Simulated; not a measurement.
# GaN: Wannier-function calculation

System: GaN (2 atoms in the cell).
Method: DFT, PBE, plane waves, PAW.

The structure was built on a prototype by a generator. The geometry comes from this level: r2SCAN.

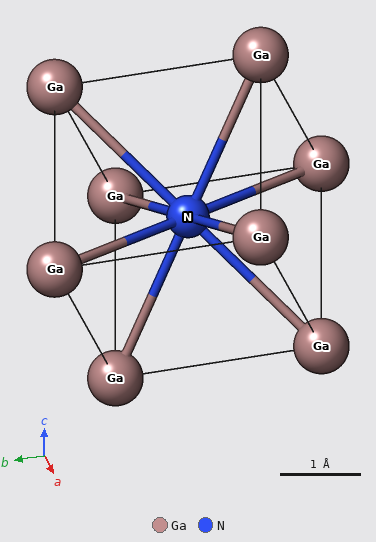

The structure as given in the input (ball-and-stick view of the cell of the calculation, seen at an oblique angle). Near neighbours in the crystal (not all of them lie inside the picture): Ga has 8 N at 2.33 Å; N has 8 Ga at 2.33 Å.

Input
```yaml
crystal:
  lattice:
    - [2.6955547957, 0.0, 0.0]
    - [0.0, 2.6955547957, 0.0]
    - [0.0, 0.0, 2.6955547957]
  atoms:
    - { symbol: Ga, position: [0.0, 0.0, 0.0] }
    - { symbol: "N", position: [0.5, 0.5, 0.5] }
kpoints:
  mp_grid: { grid: [8, 8, 8] }
  band_path:
    path:
      - [[0.0, 0.0, 0.0], [2.872618847288e-50, 0.5, -4.763224618279e-35], [0.5, 0.5, -7.144836927418e-35], [0.0, 0.0, 0.0], [0.5, 0.5, 0.5], [2.872618847288e-50, 0.5, -4.763224618279e-35]]
      - [[0.5, 0.5, 0.5], [0.5, 0.5, -7.144836927418e-35]]
    npoints: 10
hamiltonian:
  xc: pbe
scf:
  occupations: { method: fermi_dirac, width: 0.02 }
  n_extra_bands: 6
output:
  forces: false
  stress: false
  eigenvalues: true
  wannier:
    kmesh: [6, 6, 6]
    projections: []
    minimise: true
    write_hr: true
    conv_tol: 1.0e-08
    max_iter: 1000
    disentanglement: { window: [3.63, 25.63], frozen_window: [6.63, 14.43] }
```

Launched with:
```bash
dft run input.yaml --threads 4 --pin off --max-ram 3686MiB --backend cpu --events-out ev --progress --plain --runs-dir out
```

What the program printed
```
Error: invalid value for `output.wannier.projections`: must list at least one trial orbital
```

What the run reported

| quantity | value |
| --- | --- |
| outcome | refused by the program |
| space group (tolerance 0.01 Å) | Pm-3m (221) |
| hardware | 4 threads of Arm Neoverse V2, 24 GiB of memory available, shared host |

Some settings of this run were drawn to be unusual or wrong. The program refused the input: “invalid value for `output.wannier.projections`: must list at least one trial orbital”

The run behind this (2 atoms in its input) lasted 0.04 s of wall time on 4 threads of Arm Neoverse V2. The machine was shared with other jobs. The program was a development build.
